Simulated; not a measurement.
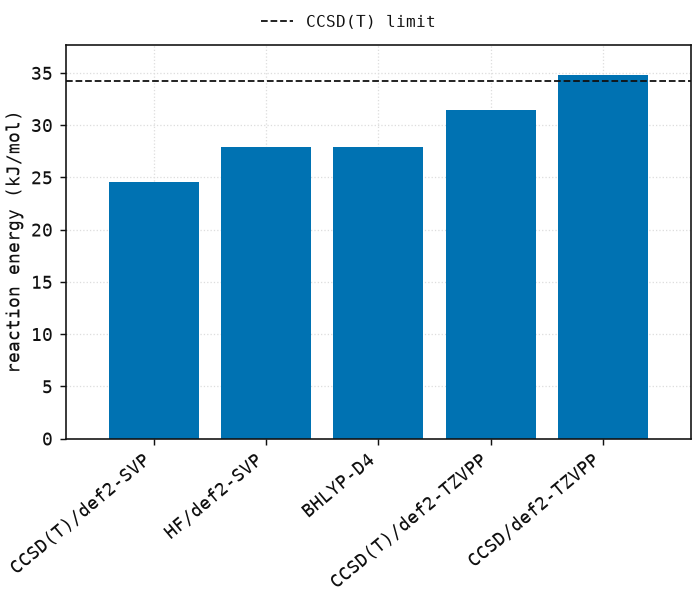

Electronic reaction energy of C₃H₇FS (FCCCS) + CH₅AlO ([CH3][AlH][OH]) → C₂H₇AlOS ([CH3][AlH][O]CS) + C₂H₅F (CCF) (SMILES in brackets) at several levels (functionals in def2-TZVPP unless a basis is named), isolated molecules at PBE0-D4 triple-zeta geometries, minima by their frequencies, no zero-point or thermal terms. The line is frozen-core CCSD(T) at the basis limit (MP2 extrapolated from triple and quadruple zeta, plus CCSD(T) less MP2 in a smaller set). The distance of CCSD(T)/def2-SVP, HF/def2-SVP, CCSD(T)/def2-TZVPP and CCSD/def2-TZVPP to the limit includes basis error.

What do zero-point energy and temperature add?

Zero-point change −0.5 kJ/mol; at 298.15 K and 1 bar the CCSD(T) limit plus thermal terms gives an enthalpy of reaction of 33.4 and a free energy of 36.3 kJ/mol (harmonic PBE0-D4 modes, ideal gas).

Give the values.

```csv
level,kJ/mol,less CCSD(T) limit
CCSD(T)/def2-SVP,24.6,−9.6
HF/def2-SVP,27.9,−6.3
BHLYP-D4,27.9,−6.3
CCSD(T)/def2-TZVPP,31.4,−2.8
CCSD/def2-TZVPP,34.8,0.6
CCSD(T) limit,34.2,0.0
```

Note: one conformer of each flexible molecule.
